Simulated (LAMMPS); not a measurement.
# Quenching a melt: amorphous 62TiO₂–38BaO (mol %)

110 atoms are held at 4000 K as a melt and then, over the shaded 185 ps, cooled to 300 K at 20 K/ps at fixed volume, with the pair potential of Pedone and co-workers (2006) in LAMMPS; after 10 ps more at zero pressure the cell has 4.57 g/cm³. Dots are single snapshots, and so few atoms make the temperature jump about.

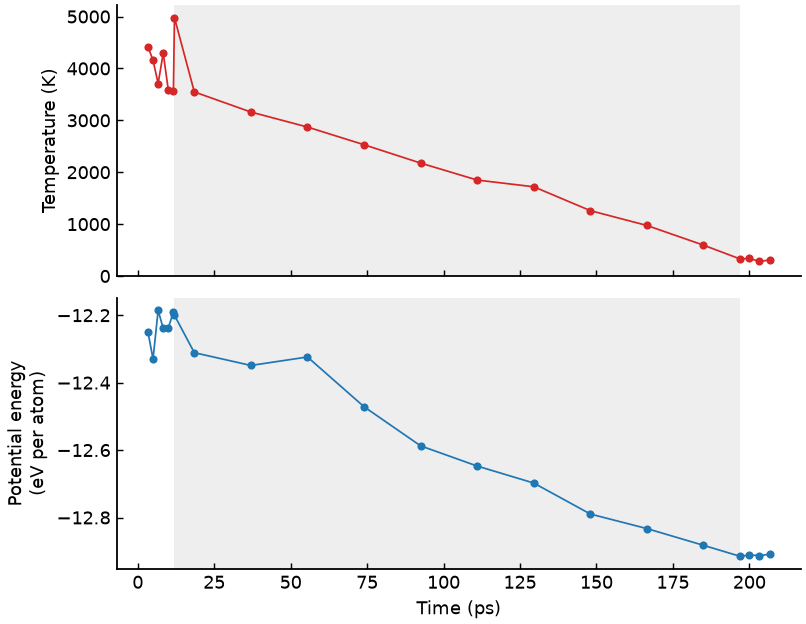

From the melt to the end the potential energy falls by 0.68 eV per atom. Atoms that swing about fixed places lose 3/2 k_B of it for each kelvin, 0.48 eV from the mean 4047 K of the melt to 310 K; the other 0.20 eV goes with the change of structure, and with the wider swings of a melt. 20 K/ps is 2 × 10¹³ K/s, far faster than a laboratory can cool a melt.

Unless a measurement is named, the values are calculated.

The run (LAMMPS, preparing the cell, Ba8Ti13O34, 110 atoms) took 44 s on 1 thread of Intel Xeon Platinum 8488C (Sapphire Rapids), shared host.
